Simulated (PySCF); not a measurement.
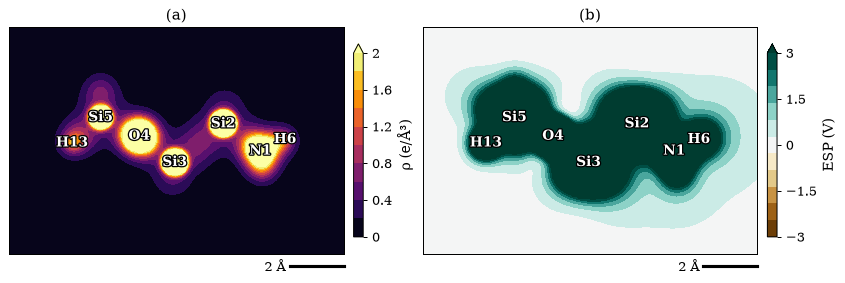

Figure. H9NOSi3. (a) total electron density; (b) molecular electrostatic potential on the plane of atoms Si2, Si3 and O4.

Geometry: GFN2-xTB.

The calculation used B3LYP/def2-SVPD, SCF density, gas phase in PySCF 2.14.0.

Input

```
{"job": {"kind": "uv", "xc": "B3LYP", "basis": "def2-SVPD", "nstates": 8, "ntriplets": 3}, "charge": 0, "multiplicity": 1}
N     -3.056392     0.096449     0.152471
Si    -1.551371    -0.592030     0.650445
Si     0.046347     0.904650    -0.032042
O      1.468275     0.203569     0.332751
Si     2.981309    -0.350672     0.364707
H     -3.899607    -0.438264     0.283299
H     -3.245687     1.066278     0.345690
H     -1.561406    -1.907985    -0.008325
H     -1.504482    -0.903840     2.100049
H      0.083183     2.196974     0.675055
H      0.109057     1.232924    -1.463762
H      3.130707    -1.263730    -0.767295
H      3.892599     0.786959     0.253310
H      3.106790    -1.031754     1.651531
```

Run with:

```sh
OMP_NUM_THREADS=1 python probes_run.py task.json out
```

Interpret the plot.

Answer.
- Atoms in the plane: N, Si, O and H.
- Si–O (1.61 Å): the density is about 1.1 e/Å³ at the midpoint.
- Si–N (1.73 Å): the density is about 1.1 e/Å³ at the midpoint.
- Si–Si (2.29 Å): the density is about 0.72 e/Å³ at the midpoint.
- N–H (1.01 Å): the density is about 2.8 e/Å³ at the midpoint.
- Si–H (1.46 Å): ρ at the midpoint is about 0.8 e/Å³.
- The potential has no marked negative region in this plane.

Cost: the TDDFT B3LYP/def2-SVPD run behind this (14 atoms in its input) took 49 s of wall time on one thread of Arm Neoverse N1, with a peak memory of 0.75 GiB. The host was shared, so the time is rough.
